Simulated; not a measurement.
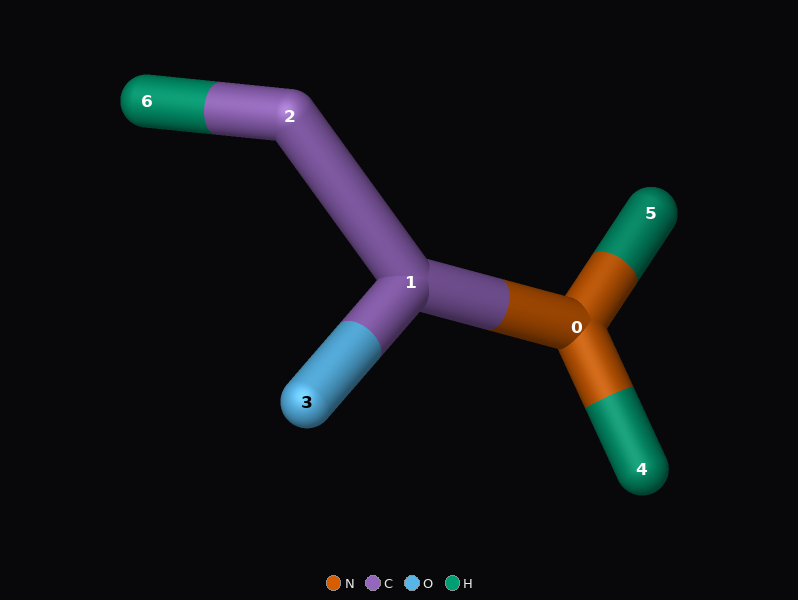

Starting geometry of the run. Atoms are numbered from 0, in the order of the input.

Input file:

```yaml
crystal:
  periodic: [false, false, false]
  atoms:
    - {symbol: N, position_ang: [-0.735771, 0.793082, -0.184302]}
    - {symbol: C, position_ang: [0.087216, -0.241750, -0.128759]}
    - {symbol: C, position_ang: [1.395956, -0.583942, 0.175638]}
    - {symbol: O, position_ang: [-0.108713, -1.417014, -0.531553]}
    - {symbol: H, position_ang: [-1.610236, 0.703993, -0.674158]}
    - {symbol: H, position_ang: [-0.432104, 1.699915, 0.120235]}
    - {symbol: H, position_ang: [1.464852, -1.022383, 1.177200]}
basis:
  gaussian: {orbitals: "6-31G*"}
hamiltonian: {xc: {name: PBE}}
md: {timestep: 0.5 fs, n_steps: 20, ensemble: nvt_nose_hoover, temperature: 1500, initial_velocities: maxwell_boltzmann, seed: 868}
```

Command:

```sh
dft run in.yaml --threads 2 --pin off --events-out ev --progress --plain --max-ram 4352MiB
```

What the program printed (its end):

```
mean field -5649.33366433 eV, -207.6091829083 hartree, gradient 2.6e-5 eV, S^2 0.000000; 1 other end points of the search recorded, 0 dependent functions left out
the calculation of the forces begins
reference -5649.33368469 eV, -207.6091836564 hartree; 15, 15 occupied and 51, 51 virtual orbitals, 773 factors
md step    20: t =    10.00 fs  T =   923.2 K  F+E_penalty+E_count = -5649.33366433 eV  E_kin = 0.596685 eV  conserved = -5648.73837143 eV  (29 SCF iters)
Total energy: -5649.33368469 eV, -207.6091836564 hartree
Atom 0 at    -0.832391     0.767190    -0.218427 Å, force     0.868646    -0.941964    -0.115292 eV/Å
Atom 1 at     0.146804    -0.168536    -0.054234 Å, force    -0.895720    -1.772234    -1.109015 eV/Å
Atom 2 at     1.462376    -0.689055     0.141847 Å, force    -1.122624     1.021325    -0.129465 eV/Å
Atom 3 at    -0.129968    -1.364364    -0.511115 Å, force     1.106396     0.064779     0.285445 eV/Å
Atom 4 at    -1.344886     0.799203    -1.106957 Å, force     0.096183    -0.319315     0.339523 eV/Å
Atom 5 at    -0.720249     1.612855     0.257461 Å, force     0.203673     2.056427     0.702355 eV/Å
Atom 6 at     1.666148    -1.126292     1.137216 Å, force    -0.256554    -0.109017     0.026450 eV/Å
Dipole moment:    -0.379686     0.700937     0.167922 e Å
```

The calculation finished and met its thresholds.

Time and hardware: the run behind this (7 atoms in its input) needed 17 s of wall time on 2 threads of Arm Neoverse V1. The host was shared with other jobs. The program was a development build.
